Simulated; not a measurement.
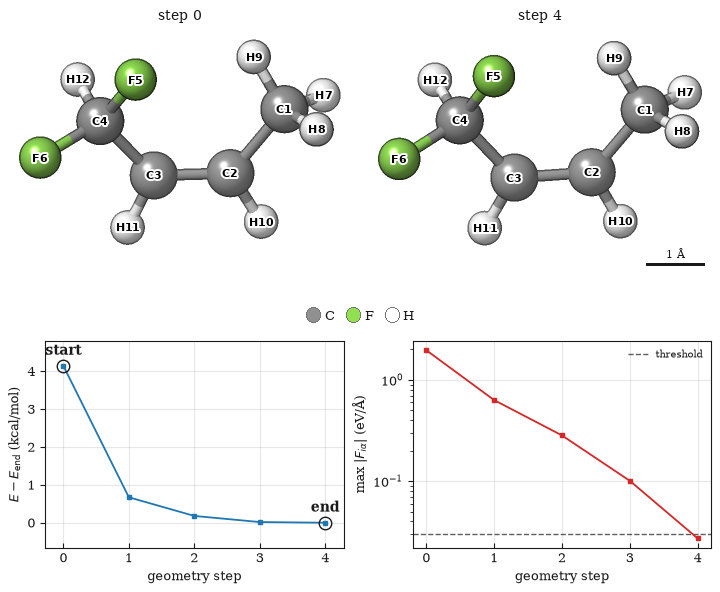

First and last geometry of a relaxation of C4H6F2 (coarse preliminary run), with the history of the run. A ball-and-stick model, seen at a tilt.

The start comes from a force field.

These are results of an electronic-structure code, RKS PBE-D4/def2-SVP, not measurements. Settings: force threshold 0.03 eV/Å; at most 200 steps.

Q: Read the history and describe the run.

A: It converged. The energy falls by 4.14 kcal/mol in 4 geometry steps. Largest force component: 2 eV/Å at the start, 0.027 eV/Å at the end. The largest move after the best rigid fit is that of H8, 0.12 Å. By element the largest moves are H 0.12 Å, F 0.07 Å, C 0.06 Å. Near-neighbour distances that change, for instance: C1–H8 1.075 → 1.112 Å, C1–C2 1.533 → 1.499 Å, C2–H10 1.133 → 1.106 Å, C1–H9 1.080 → 1.104 Å. Bond angles that change, for instance: H7–C1–H8 111.5° → 105.9°, C2–C1–H7 106.1° → 110.3°, C3–C4–H12 109.0° → 112.7°.

Time and hardware: a run of the calculation behind this (12 atoms in its input) took 7.5 s (wall time) on 4 threads of Intel Xeon Platinum 8259CL. The host was shared, so the time is rough. The program was a development build.
